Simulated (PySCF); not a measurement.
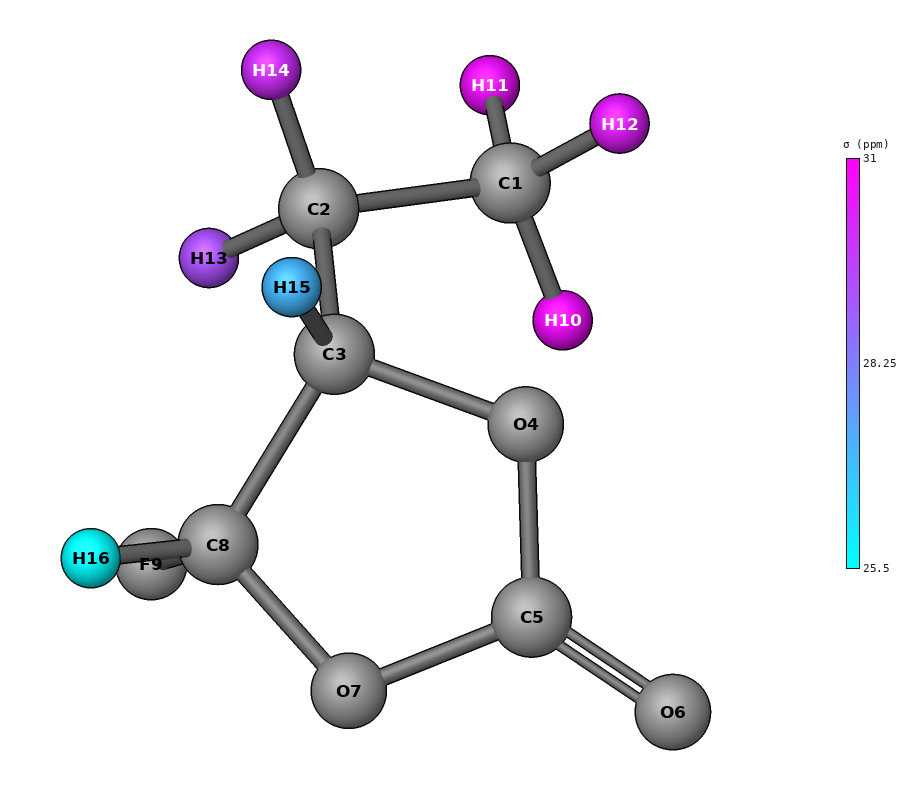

Atoms are coloured by their isotropic NMR shieldings (H only, the others grey). Geometry: an image of a reaction path computed with GFN2-xTB, not a minimum. Method: GIAO PBE0/pcSseg-1 NMR shielding, non-relativistic, gas phase (PySCF 2.14.0).

Q: Which H atom is the most shielded (lowest chemical shift)?

A: H10 (30.73 ppm).

Q: Which H atom is the least shielded (highest chemical shift)?

A: H16 (25.53 ppm).

Q: How wide is the range of H shifts?

A: 5.20 ppm.

List the isotropic NMR shieldings of the H atoms.

```tsv
atom	σ (ppm)
H10	30.73
H11	30.64
H12	30.37
H13	29.22
H14	30.01
H15	27.02
H16	25.53
```

Timing: the PBE0/pcSseg-1 NMR shielding run behind this (16 atoms in its input) took 20 s on one thread of Arm Neoverse V2, with a peak memory of 0.89 GiB. The host was shared with other jobs, which can slow a run.
